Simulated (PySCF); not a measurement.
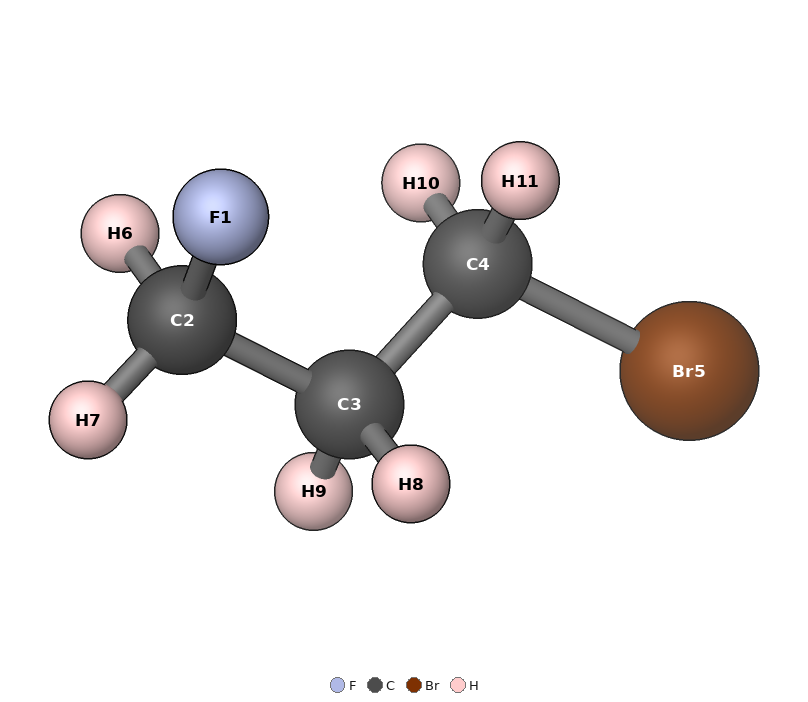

The computed structure is the end point of a GFN2-xTB optimisation. No frequency run is at hand to confirm it as a minimum. Level of theory: delta-SCF UKS SCAN, pcX-2 on the ionised atom, pcseg-1 elsewhere, spin-free X2C (PySCF 2.14.0).

Give the core-electron binding energies (to vacuum) of F1 1s, C2 1s, C3 1s, C4 1s.

```tsv
atom	level	binding energy (eV)
F1	1s	692.7
C2	1s	293.4
C3	1s	291.4
C4	1s	292.0
```

The geometry is semi-empirical. Around Br such bond lengths and angles can be off by a tenth of an ångström or more and by several degrees, and values that hang on the shape move with them.

Timing: the PySCF run behind this (11 atoms in its input) took 39 s on one thread (processor not recorded).
